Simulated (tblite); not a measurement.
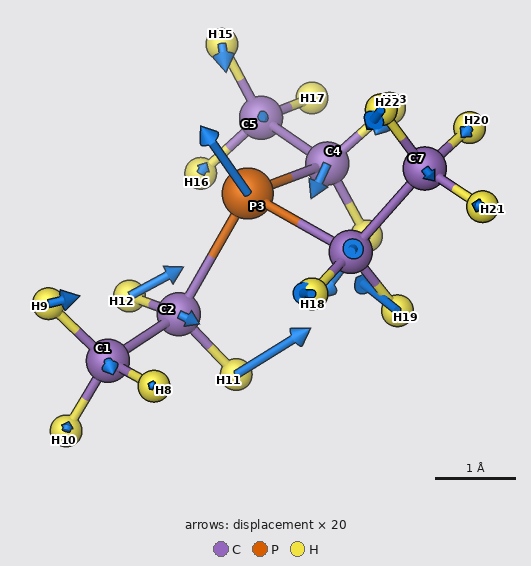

A relaxation of C6H15P. The starting structure is drawn; blue arrows show the displacements, 20 times their true length. The two geometries are superimposed by the best rigid fit.

The picture is a ball-and-stick view, seen from a free direction.

Method: tblite 0.8.0, GFN2-xTB geometry optimisation, gas phase. 

### What did the optimiser do to the structure, and how much energy did it gain?

Over 25 geometry steps the energy falls by 7.65 kJ/mol. The atom that moves furthest after the best rigid fit is an H atom (0.063 Å). By element the largest moves are H 0.063 Å, P 0.062 Å, C 0.025 Å. Among the contacts that change: C–P 1.841 → 1.867 Å, C–C 1.511 → 1.523 Å, C–H 1.105 → 1.094 Å, C–H 1.083 → 1.093 Å. Bond angles that change, for instance: C–P–C 101.1° → 97.8°, P–C–H 109.4° → 106.9°, C–P–C 100.1° → 97.9°.

Cost: the GFN2-xTB geometry optimisation behind this (22 atoms in its input) took 0.28 s of wall time on one thread of Intel Xeon Platinum 8259CL, with a peak memory of 0.18 GiB. The host was shared with other jobs.
